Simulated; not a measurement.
CaO: single-point calculation

The run: single-point calculation of CaO (P6₃/mmc, 4 atoms in the cell). Method and program: DFT, PBE, plane waves, PAW.

The structure was built on a prototype by a generator. The geometry comes from this level: r2SCAN.

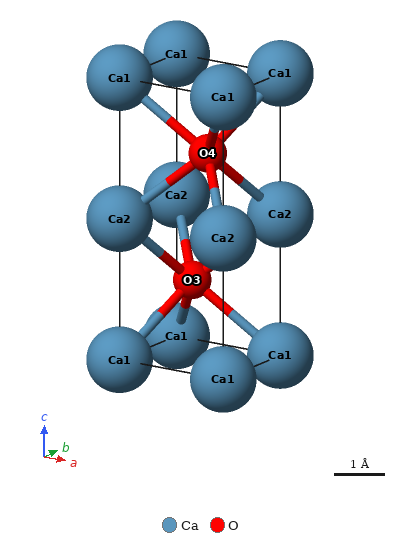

The input geometry (ball-and-stick view of the cell of the calculation, seen slightly off an axis; atoms are numbered from 1 in the order of the input). An atom can appear more than once, as a periodic image.

**Input file**
```yaml
crystal:
  lattice:
    - [3.3199366349, 0.0, 0.0]
    - [-1.6599683174, 2.8751494647, 0.0]
    - [0.0, 0.0, 5.8143085363]
  atoms:
    - { symbol: Ca, position: [0.0, 0.0, 0.0] }
    - { symbol: Ca, position: [0.0, 0.0, 0.5] }
    - { symbol: O, position: [0.3333333333, 0.6666666667, 0.25] }
    - { symbol: O, position: [0.6666666667, 0.3333333333, 0.75] }
kpoints:
  mp_grid: { grid: [6, 6, 4] }
hamiltonian:
  xc: pbe
scf:
  occupations: { method: fixed }
  n_extra_bands: 5
  max_iter: 95
output:
  forces: true
  stress: true
  eigenvalues: true
total_charge: 1
```

Run on 4 threads of Arm Neoverse N1, 112 GiB of memory available, shared host.

Command:
```bash
dft run input.yaml --threads 4 --pin off --max-ram 3686MiB --backend cpu --events-out ev --progress --plain --runs-dir out
```

**Output**
```
Error: inconsistent input (scf.occupations.method, magnetization): a σ = 0 step fill (method: fixed, or a smearing width below the step floor) cannot realise an odd electron count (31) without a locked total moment — the per-k integer fill puts the same N_el/2 bands in each spin channel; set magnetization.spin_polarized: true with magnetization.spin_locking.lock_magnetization: hard and an odd magnetization.initial_magnetization (the unpaired electron then fills one channel), or use a smearing method with a finite width, such as fermi_dirac
```

**Outcome**

```json
{"quantity": "outcome", "value": "refused by the program"}
{"quantity": "space group (tolerance 0.01 Å)", "value": "P6₃/mmc (194)"}
```

**What went wrong**

Some settings of this run were drawn to be unusual or wrong. The program refused the input: “inconsistent input (scf.occupations.method, magnetization): a σ = 0 step fill (method: fixed, or a smearing width below the step floor) cannot realise an odd electron count (31) without a locked total moment — the per-k integer fill puts the same N_el/2 bands in each spin channel …”

Run time: the run behind this (4 atoms in its input) lasted 0.07 s of wall time on 4 threads of Arm Neoverse N1. The machine was shared, so the time is rough. The program was a development build.
